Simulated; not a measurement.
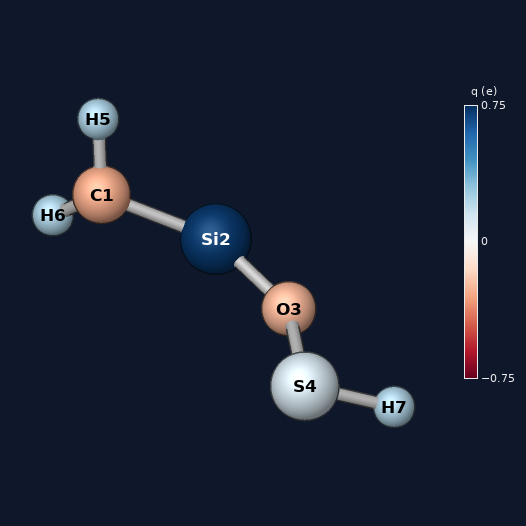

Atoms are coloured by their Mulliken charges. State: charge +1, singlet. Computed geometry: PBE0-D4/def2-TZVP optimisation. No frequency run is at hand to confirm it as a minimum. Level of theory: RKS PBE0-D4/def2-TZVP.

List the Mulliken charges.

```
atom  value (e)
  C1      −0.28
 Si2       0.73
  O3      −0.25
  S4       0.12
  H5       0.23
  H6       0.23
  H7       0.22
```

Mulliken values depend strongly on the basis set and can even reverse the polarity of a bond.

The PBE0-D4/def2-TZVP relaxation behind this (7 atoms in its input) took 50 s (wall time) on 2 threads of Arm Neoverse V1. The host was shared, so the time is rough. The program was a development build.
